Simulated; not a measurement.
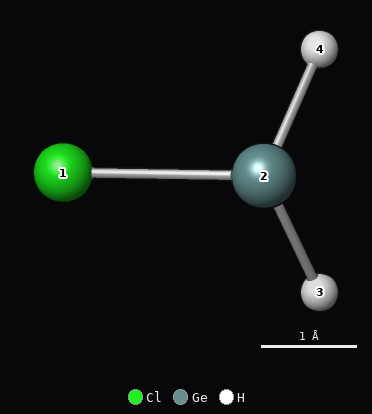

**Figure 1.** The structure (ball-and-stick view, seen on its broad side; atoms are numbered from 1 in the order of the input). Sticks mark near contacts. Bond lengths as drawn: Cl–Ge 2.16 Å and Ge–H 1.55 Å.

## GeH2Cl: single-point calculation

- system: GeH2Cl, multiplicity 2, SMILES [Cl][GeH2]
- method: MP2/def2-TZVPP, UHF

The geometry comes from this level: PBE0-D4/def2-TZVP.

Log:
```
Functional definition: HF
  name "HF"
  exchange = exact_x
  correlation = 0
1798 factors; integrals over basis functions are off by at most 4.5e-9 eV
mean field evaluation 1: about -69008.5285 eV, gradient 1.0e1 eV
mean field evaluation 2: about -69008.5339 eV, gradient 1.0e1 eV
mean field evaluation 4: about -69009.4688 eV, gradient 1.9e0 eV
mean field evaluation 8: about -69009.5147 eV, gradient 3.0e-3 eV
mean field -69009.51468245 eV, -2536.0528882508 hartree, gradient 1.7e-8 eV, S^2 0.754965; 0 other end points of the search recorded, 0 dependent functions left out
14 core orbitals not correlated: weight in the atoms' cores, before any rotation towards them, 1.000 or more for the frozen orbitals, at most 0.000 for the correlated occupied ones
reference -69009.51468245 eV, -2536.0528882508 hartree; 12, 11 occupied and 92, 93 virtual orbitals, 1798 factors
second order -11.58149525 eV of doubles, -0.00000000 eV of singles
Total energy: -69021.09617770 eV, -2536.4785003510 hartree
```

This output came from the following input.

Input file:
```yaml
crystal:
  periodic: [false, false, false]
  atoms:
    - {symbol: Cl, position_ang: [-1.562900, 0.305200, 0.993500]}
    - {symbol: Ge, position_ang: [0.106700, -0.451100, -0.141600]}
    - {symbol: H, position_ang: [0.072700, 0.259600, -1.514200]}
    - {symbol: H, position_ang: [1.383400, -0.113700, 0.662300]}
basis:
  gaussian:
    orbitals: def2-TZVPP
magnetization:
  spin_polarized: true
  initial_magnetization: 1
correlation:
  method: mp2
  frozen_orbitals: {Cl: 5, Ge: 9, H: 0}
accuracy: high
```

Run as:
```bash
dft run input.yaml --threads 1 --pin off --max-ram 3480MiB --events-out events.jsonl --progress --plain --runs-dir runs
```

Summary:

```tsv
quantity	value
outcome	converged
total energy	−2536.478500 hartree
SCF energy	−2536.052888 hartree
MP2 energy	−2536.478500 hartree
correlation energy	−0.425612 hartree
basis functions	118
⟨S²⟩	0.755
SCF solution under orbital rotations	stable
hardware	1 thread of Arm Neoverse V2, 24 GiB of memory available, shared host
wall time	5.4 s
peak memory	0.39 GiB
```
